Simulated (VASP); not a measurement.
# A slab model of W(110)-c(2x2)-Na, hollow site, part 2 of 3

Aim: model W(110)-c(2x2)-Na, hollow site by a slab and find how far its highest filled level lies below the vacuum.

VASP 6.6.1; LDA; plane waves and PAW (W, Na).

So far. Step 2 (Surface relaxation): The run ended after 36 ionic steps, 0.416 eV below its first step, once the forces on the free atoms met EDIFFG = -0.03.

## (3) Vacuum level and density of states

A static run writes the electrostatic potential without exchange and correlation (LVHAR), which is flat in the vacuum and gives the level to count from. The dipole correction cancels the field that unlike faces would set up across the vacuum.

Input file INCAR:

```
SYSTEM = NaW8
PREC = Normal
ENCUT = 300
EDIFF = 1E-06
NELM = 120
ISMEAR = -1
SIGMA = 0.1
LREAL = .FALSE.
ALGO = Fast
GGA = CA
NBANDS = 46
LASPH = .TRUE.
LORBIT = 11
LWAVE = .TRUE.
LCHARG = .TRUE.
IDIPOL = 3
LDIPOL = .TRUE.
DIPOL = 0.5 0.5 0.471
LVHAR = .TRUE.
LVACPOTAV = .TRUE.
LELF = .TRUE.
NEDOS = 1500
```

Input file POSCAR:

```
NaW8
1.0
    4.4689148571      0.0000000000      0.0000000000
    0.0000000000      3.1600000000      0.0000000000
    0.0000000000      0.0000000000     26.6833161240
W Na
8 1
Direct
    0.9835493267      0.0000000000      0.3257774881
    0.4833259454      0.5000000000      0.3258552520
    0.9828058603      0.5000000000      0.4047707830
    0.4828676237      0.0000000000      0.4049108210
    0.9820678028      0.0000000000      0.4870628925
    0.4820043235      0.5000000000      0.4873710515
    0.9813041132      0.5000000000      0.5663090755
    0.4810829449      0.0000000000      0.5684124240
    0.9809920595      0.0000000000      0.6642664325
```

Input file KPOINTS:

```
Automatic mesh
0
Gamma
6 9 1
0 0 0
```

Input file KPOINTS_OPT:

```
Line mode
14
Line-mode
Reciprocal
  0.00000000   0.00000000   0.00000000 GAMMA
 -0.50000000   0.00000000   0.00000000 X

 -0.50000000   0.00000000   0.00000000 X
 -0.50000000  -0.50000000   0.00000000 S

 -0.50000000  -0.50000000   0.00000000 S
  0.00000000  -0.50000000   0.00000000 Y

  0.00000000  -0.50000000   0.00000000 Y
  0.00000000   0.00000000   0.00000000 GAMMA

  0.00000000   0.00000000   0.00000000 GAMMA
 -0.50000000  -0.50000000   0.00000000 S
```

Potentials, in the order of the species: W and Na (LDA family, release 64).

The run is started by

```
> mpirun -np 4 vasp_std
```

Output:

```text
[banner, memory and clock lines left out]
running    4 mpi-ranks, on    1 nodes
 distrk:  each k-point on    4 cores,    1 groups
 distr:  one band on    1 cores,    4 groups

 POSCAR found type information on POSCAR W Na
 POSCAR found :  2 types and       9 ions
 LDA part: xc-table for (Slater(with rela. corr.)+CA(PZ))
 , standard interpolation
|                                                                             |
|           W    W    AA    RRRRR   N    N  II  N    N   GGGG   !!!           |
|           W    W   A  A   R    R  NN   N  II  NN   N  G    G  !!!           |
|           W    W  A    A  R    R  N N  N  II  N N  N  G       !!!           |
|           W WW W  AAAAAA  RRRRR   N  N N  II  N  N N  G  GGG   !            |
|           WW  WW  A    A  R   R   N   NN  II  N   NN  G    G                |
|           W    W  A    A  R    R  N    N  II  N    N   GGGG   !!!           |
|                                                                             |
|     The number of bands has been changed from the values supplied in        |
|     The orbitals not found in the WAVECAR file will be initialized with     |
|     random numbers, which is usually adequate. For correlated               |
|     calculations, however, you should redo the groundstate calculation.     |
|     I found NBANDS = 46. Now, NBANDS = 48.                                  |
|                                                                             |

 POSCAR, INCAR and KPOINTS ok, starting setup
 FFT: planning ... GRIDC
 FFT: planning ... GRID_SOFT
 FFT: planning ... GRID
 WAVECAR not read
 entering main loop
       N       E                     dE             d eps       ncg     rms          rms(c)
DAV:   1     0.144888435746E+03    0.14489E+03   -0.12592E+04  1920   0.510E+02
DAV:   2    -0.931614195828E+02   -0.23805E+03   -0.21065E+03  2616   0.145E+02
DAV:   3    -0.115650686565E+03   -0.22489E+02   -0.21106E+02  2400   0.434E+01
DAV:   4    -0.116443865992E+03   -0.79318E+00   -0.77847E+00  2552   0.915E+00
DAV:   5    -0.116471337481E+03   -0.27471E-01   -0.27433E-01  2728   0.152E+00    0.592E+01
RMM:   6    -0.112903807546E+03    0.35675E+01   -0.66408E+00  2125   0.706E+00    0.276E+01
RMM:   7    -0.322457243659E+03   -0.20955E+03   -0.74973E+01  3473   0.162E+01    0.443E+01
RMM:   8    -0.122158652219E+03    0.20030E+03   -0.44767E+01  3223   0.151E+01    0.177E+01
RMM:   9    -0.109599367262E+03    0.12559E+02   -0.82132E+00  2286   0.707E+00    0.599E+00
RMM:  10    -0.109431949524E+03    0.16742E+00   -0.12426E+00  2387   0.331E+00    0.305E+00
RMM:  11    -0.109395618655E+03    0.36331E-01   -0.21646E-01  2541   0.136E+00    0.226E+00
RMM:  12    -0.109378694078E+03    0.16925E-01   -0.47841E-02  2712   0.576E-01    0.172E+00
RMM:  13    -0.109384543129E+03   -0.58491E-02   -0.26403E-02  2406   0.426E-01    0.111E+00
RMM:  14    -0.109355557626E+03    0.28986E-01   -0.13071E-02  2453   0.317E-01    0.401E-01
RMM:  15    -0.109351320442E+03    0.42372E-02   -0.64138E-03  2574   0.191E-01    0.233E-01
RMM:  16    -0.109351344367E+03   -0.23925E-04   -0.17530E-03  2759   0.106E-01    0.171E-01
RMM:  17    -0.109350629087E+03    0.71528E-03   -0.11751E-03  2529   0.783E-02    0.726E-02
RMM:  18    -0.109351015587E+03   -0.38650E-03   -0.31004E-04  2652   0.459E-02    0.461E-02
RMM:  19    -0.109351121398E+03   -0.10581E-03   -0.16631E-04  2726   0.265E-02    0.358E-02
RMM:  20    -0.109351249479E+03   -0.12808E-03   -0.43663E-05  2760   0.143E-02    0.322E-02
RMM:  21    -0.109351395840E+03   -0.14636E-03   -0.47215E-05  2591   0.122E-02    0.194E-02
RMM:  22    -0.109351460881E+03   -0.65042E-04   -0.27527E-05  2635   0.870E-03    0.137E-02
RMM:  23    -0.109351500878E+03   -0.39997E-04   -0.93602E-06  2384   0.523E-03    0.756E-03
RMM:  24    -0.109351523145E+03   -0.22266E-04   -0.39611E-06  2066   0.310E-03    0.390E-03
RMM:  25    -0.109351534689E+03   -0.11544E-04   -0.20245E-06  1992   0.216E-03    0.310E-03
RMM:  26    -0.109351542142E+03   -0.74537E-05   -0.15782E-06  2004   0.167E-03    0.187E-03
RMM:  27    -0.109351548095E+03   -0.59528E-05   -0.72997E-07  1778   0.132E-03    0.115E-03
RMM:  28    -0.109351553257E+03   -0.51617E-05   -0.65628E-07  1805   0.122E-03    0.844E-04
RMM:  29    -0.109351556927E+03   -0.36702E-05   -0.28710E-07  1487   0.931E-04    0.801E-04
RMM:  30    -0.109351558962E+03   -0.20349E-05   -0.17916E-07  1319   0.767E-04    0.550E-04
RMM:  31    -0.109351559684E+03   -0.72202E-06   -0.58292E-08  1005   0.698E-04
|                                                                             |
|           W    W    AA    RRRRR   N    N  II  N    N   GGGG   !!!           |
|           W    W   A  A   R    R  NN   N  II  NN   N  G    G  !!!           |
|           W    W  A    A  R    R  N N  N  II  N N  N  G       !!!           |
|           W WW W  AAAAAA  RRRRR   N  N N  II  N  N N  G  GGG   !            |
|           WW  WW  A    A  R   R   N   NN  II  N   NN  G    G                |
|           W    W  A    A  R    R  N    N  II  N    N   GGGG   !!!           |
|                                                                             |
|     Did not find any points to average over, which means that no vacuum     |
|     field-free region was found. Please increase the size of  your cell     |
|     in the dimension of the dipole correction to obtain accurate            |
|     workfunction values.                                                    |
|                                                                             |

   1 F= -.10935156E+03 E0= -.10924502E+03  d E =-.213072E+00
 Start KPOINTS_OPT (optional k-point list driver)
k-point batch [1-20\70]
       N       E                     dE             ncg
DAV:   1     0.193203272036E+04   -0.69377E+04     1920
DAV:   2    -0.214402198799E+04   -0.40761E+04     2408
DAV:   3    -0.264173644644E+04   -0.49771E+03     2520
DAV:   4    -0.266629775302E+04   -0.24561E+02     2816
DAV:   5    -0.266705891582E+04   -0.76116E+00     2768
DAV:   6    -0.266708895608E+04   -0.30040E-01     2976
DAV:   7    -0.266708939657E+04   -0.44049E-03     2736
DAV:   8    -0.266708941428E+04   -0.17709E-04     2752
DAV:   9    -0.266708941480E+04   -0.51985E-06     2016
[...]
k-point batch [61-70\70]
       N       E                     dE             ncg
DAV:   1     0.198328163708E+04   -0.89745E+04      960
DAV:   2    -0.141567674309E+03   -0.21248E+04     1360
DAV:   3    -0.368468379355E+03   -0.22690E+03     1200
DAV:   4    -0.376622024753E+03   -0.81536E+01     1336
DAV:   5    -0.376838459699E+03   -0.21643E+00     1288
DAV:   6    -0.376845570811E+03   -0.71111E-02     1392
DAV:   7    -0.376845847972E+03   -0.27716E-03     1400
DAV:   8    -0.376845851469E+03   -0.34960E-05     1240
DAV:   9    -0.376845851632E+03   -0.16393E-06      888
 writing wavefunctions
```

Wall time 2.4 min (4 MPI ranks of Intel Xeon Platinum 8259CL at 2.50GHz (Skylake/Cascade Lake), shared host); peak memory 0.75 GiB.

Parts of OUTCAR (step 3):

```text
The static configuration has the point symmetry C_1h.

 Found     20 irreducible k-points:

   k-points           NKPTS =     20   k-points in BZ     NKDIM =     20   number of bands    NBANDS=     48

   NELECT =      49.0000    total number of electrons

 dipolmoment           0.000000      0.000000     -0.203095 electrons x Angstroem

 E-fermi :   0.5023

 k-point     1 :       0.0000    0.0000    0.0000
  band No.  band energies     occupation
    ...
     19      -0.8089      2.00000
     20      -0.7104      1.99999
     21      -0.6226      1.99997
     22      -0.2861      1.99925
     23       0.5640      0.70128
     24       1.0246      0.01073
     25       1.0640      0.00725
     26       1.0944      0.00535
     27       1.3710      0.00034
     28       1.5916      0.00004
    ...

 k-point     2 :       0.1667    0.0000    0.0000
  band No.  band energies     occupation
    ...
     20      -0.6885      1.99999
     21      -0.4885      1.99990
     22      -0.4636      1.99987
     23       0.1705      1.93008
     24       0.3148      1.73404
     25       0.7556      0.14715
     26       0.8968      0.03797
     27       1.2441      0.00120
     28       1.2765      0.00087
     29       1.4641      0.00013
    ...

  Total      -10.7640561    -14.0994489     -0.4026724      0.0000000      0.0000000      0.1464650
  in kB      -45.7675401    -59.9492501     -1.7121172      0.0000000      0.0000000      0.6227525
  external PRESSURE =     -35.8096358 kB  Pullay stress =       0.0000000 kB

 POSITION                                       TOTAL-FORCE (eV/Angst)
 -----------------------------------------------------------------------------------
      4.39540      0.00000      8.69282        -0.017485      0.000000     -0.002402
      2.15994      1.58000      8.69490        -0.003939      0.000000     -0.001076
      4.39208      1.58000     10.80063         0.002256      0.000000      0.001868
      2.15789      0.00000     10.80436        -0.002959      0.000000     -0.003510
      4.38878      0.00000     12.99645        -0.003981      0.000000      0.003817
      2.15404      1.58000     13.00468         0.001317      0.000000      0.002925
      4.38536      1.58000     15.11100         0.006815      0.000000     -0.001454
      2.14992      0.00000     15.16713         0.018274      0.000000     -0.000778
      4.38397      0.00000     17.72483        -0.000299      0.000000      0.000609
 -----------------------------------------------------------------------------------
    total drift:                                0.001928      0.000000      0.001431

  FREE ENERGIE OF THE ION-ELECTRON SYSTEM (eV)
  ---------------------------------------------------
  free  energy   TOTEN  =      -109.3515596839 eV

  energy  without entropy=     -109.1384876034  energy(sigma->0) =     -109.24502364

 vacuum level on the upper side and lower side of the slab         2.959         5.561

 total charge
# of ion       s       p       d       tot
------------------------------------------
    1        0.692   0.542   4.184   5.418
    2        0.692   0.542   4.183   5.418
    3        0.697   0.718   4.339   5.754
    4        0.696   0.719   4.336   5.751
    5        0.694   0.710   4.338   5.742
    6        0.689   0.709   4.318   5.716
    7        0.692   0.583   4.221   5.497
    8        0.680   0.553   4.155   5.388
    9        0.113   0.039   0.000   0.152
--------------------------------------------------
tot          5.646   5.116  34.073  44.835

[... 6 parts as in an earlier step ...]

[... 6 further parts left out ...]
```

Numbers from this step:

```
electronic cycles                          : 31
free energy (TOTEN)                        : -109.3516 eV
Fermi energy                               : 0.5023 eV
DOS at the Fermi level                     : 6.417 states/eV/cell
dipole moment                              : 0, 0, -0.2031 e·Å
vacuum levels                              : 2.959, 5.561 eV
work functions of the upper and lower face : 2.457, 5.059 eV
```

The electronic bands at the labelled points (eV, zero at the Fermi level; # counts the bands kept):

| point | #21 | #22 | #23 | #24 | #25 | #26 | #27 | #28 |
| --- | --- | --- | --- | --- | --- | --- | --- | --- |
| Γ | -1.12 | -0.79 | 0.06 | 0.52 | 0.56 | 0.59 | 0.87 | 1.09 |
| X | -1.00 | -0.99 | -0.81 | -0.78 | -0.38 | -0.30 | 0.03 | 0.07 |
| S | 0.44 | 0.58 | 0.65 | 0.72 | 1.71 | 1.81 | 1.83 | 1.84 |
| Y | -1.40 | -1.33 | -1.17 | -1.01 | -0.84 | -0.71 | 0.73 | 0.77 |
| Γ | -1.12 | -0.79 | 0.06 | 0.52 | 0.56 | 0.59 | 0.87 | 1.09 |
| S | 0.44 | 0.58 | 0.65 | 0.72 | 1.71 | 1.81 | 1.83 | 1.84 |

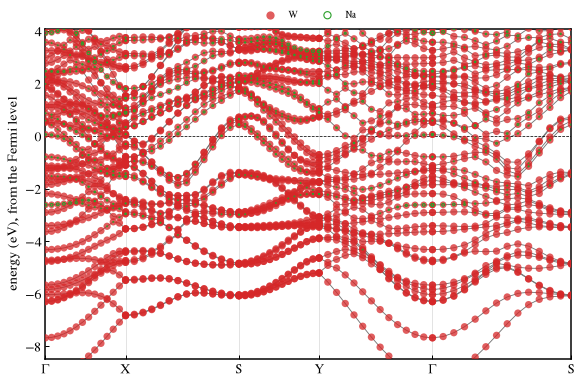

Electronic bands along the path; dots are coloured as in the legend, and their area grows with the weight.

The density of states has structure finer than the step of the table below, so its rows give means over 1 eV, whole bins alone (the curve runs from -10.2 to 7.29 eV). Peaks (eV: height): total -4.9: 8.42, -2.6: 11.0, 1.9: 11.3, 3.1: 13.4; W s -7.8: 0.680, -5.9: 1.97, -5.0: 1.66; W p -4.9: 0.752, -1.7: 1.30, -0.9: 1.04, 0.3: 0.977; W d -4.9: 5.52, -3.4: 9.62, 3.1: 11.0.

Means over bins of 0.058 eV. Density of states against energy, zero at the Fermi level; means over each step; values in states/eV/cell:

| energy (eV) | total | W s | W p | W d |
| --- | --- | --- | --- | --- |
| -9 | 0.289 | 0.242 | 0.0140 | 0.00173 |
| -8 | 0.545 | 0.417 | 0.0526 | 0.0190 |
| -7 | 1.14 | 0.744 | 0.144 | 0.135 |
| -6 | 4.04 | 1.46 | 0.334 | 2.01 |
| -5 | 6.74 | 1.36 | 0.597 | 4.33 |
| -4 | 6.34 | 0.515 | 0.568 | 4.92 |
| -3 | 10.1 | 0.191 | 0.870 | 8.47 |
| -2 | 10.1 | 0.290 | 1.21 | 7.58 |
| -1 | 6.81 | 0.221 | 0.916 | 4.71 |
| 0 | 6.43 | 0.169 | 0.817 | 4.09 |
| 1 | 8.33 | 0.154 | 0.640 | 5.95 |
| 2 | 10.4 | 0.158 | 0.456 | 8.19 |
| 3 | 11.7 | 0.199 | 0.333 | 9.38 |
| 4 | 7.65 | 0.237 | 0.535 | 5.09 |
| 5 | 3.49 | 0.112 | 0.316 | 1.73 |
| 6 | 1.76 | 0.0597 | 0.255 | 0.770 |

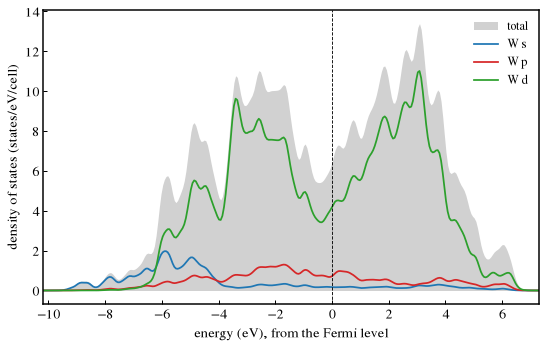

Density of states, plotted against energy.

The planar average of the electrostatic potential oscillates, so the rows of the table below give means over windows of 2.22 Å about each position, cut where the curve ends. Its maxima inside the range that stand out by 2 % of the span (Å: eV): 9.8: -3.83, 11.9: -3.07, 14.1: -3.48, 16.7: 2.07. Its minima: 8.7: -12.2, 10.8: -12.8, 13.0: -12.8, 15.1: -12.2, 17.8: -3.04.

Zero at the Fermi level. Table of planar average of the electrostatic potential by height; means over each step:

| height (Å) | planar average of the electrostatic potential (eV) |
| --- | --- |
| 1.11 | 5.06 |
| 3.33 | 5.06 |
| 5.55 | 4.96 |
| 7.77 | -3.29 |
| 9.99 | -8.62 |
| 12.21 | -8.21 |
| 14.43 | -8.20 |
| 16.65 | -1.45 |
| 18.87 | 0.406 |
| 21.09 | 2.38 |
| 23.31 | 2.46 |
| 25.53 | 3.26 |

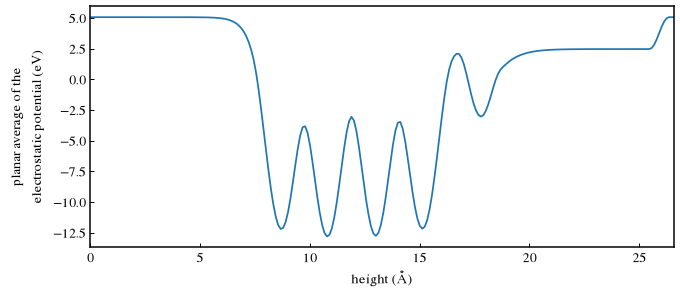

Planar average of the electrostatic potential, plotted against height.

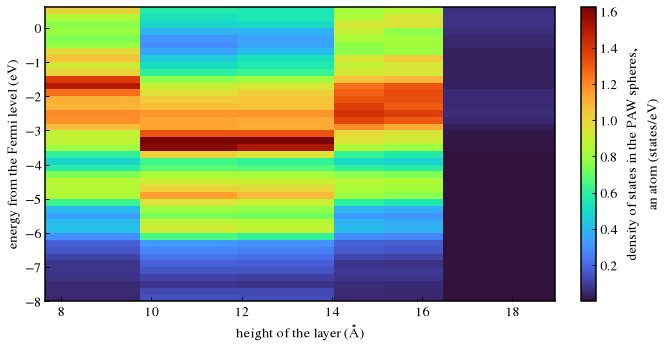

Density of states in the PAW spheres, an atom over height of the layer and energy from the Fermi level.

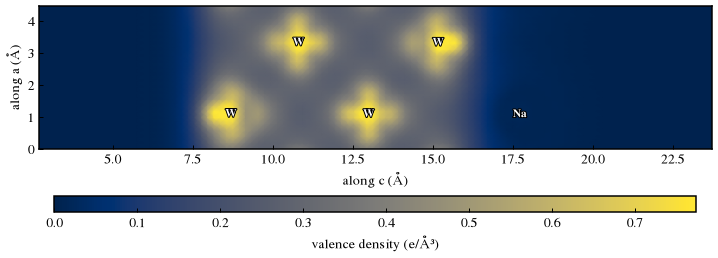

Valence density in the ca plane at fractional y = 0.000, with atoms of W and Na within 0.2 Å of it. It is the smooth field of the valence electrons, not physical close to the nuclei. The map starts off the cell's origin, so that atoms lie inside it. The far vacuum is left out of the map.

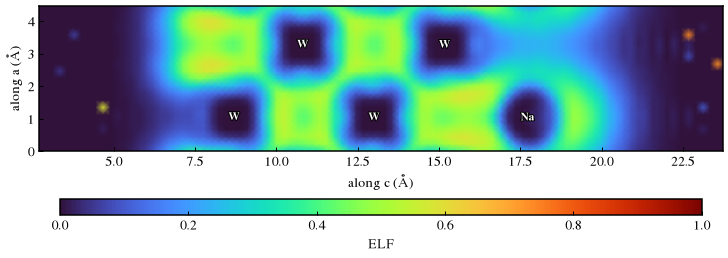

ELF in the ca plane at fractional y = 0.000, with atoms of W and Na within 0.2 Å of it. It is the smooth field of the valence electrons, not physical close to the nuclei. The map starts off the cell's origin, so that atoms lie inside it. The far vacuum is left out of the map.

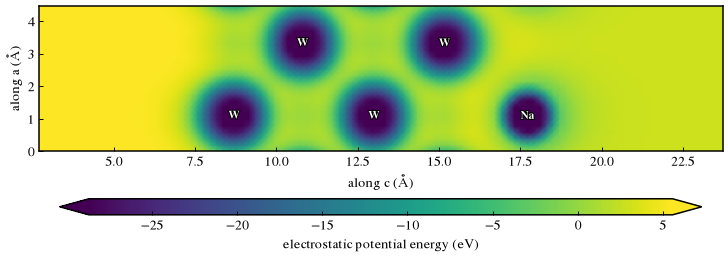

Electrostatic potential energy in the ca plane at fractional y = 0.000, with atoms of W and Na within 0.2 Å of it. With pseudopotentials it is smooth inside the atoms' cores, unlike the true potential. The map starts off the cell's origin, so that atoms lie inside it. The far vacuum is left out of the map.

The map of layer states is cut here 0.5 eV above the Fermi level, so it leaves out the states above that.

The vacuum level lies 2.46 eV above the Fermi level at the upper face; the two faces differ by 2.60 eV, the step that the slab's dipole of -0.203 e·Å makes.

VASP counts the dipole in electrons times Å, so a positive number points the physical dipole along −c.

The program found no field-free point at its default tolerance, but its printed level agrees with the flat part of the planar average.

On this mesh the fine structure of the density of states is sampling noise, and high empty states may be cut by the number of bands.

(Part 2 of 3 ends here.)

[Lines on the potential files, build, host, timing and source positions are cut from VASP's logs without a mark.]

[Logs are printed without paths, hosts, clocks, repeated set-up lines and the standing remarks that a program may print on its own settings, such as how far it seeks lower states.]

[Hosts, paths, dates, database ids (printed as entryN), source tags and the programs' standing remarks are cut or masked in the printed files.]

[Runs that stopped without an error message from VASP are left out.]

[In band tables of VASP the shares of atoms and orbitals are scaled to a sum of 1 inside the atoms' spheres.]
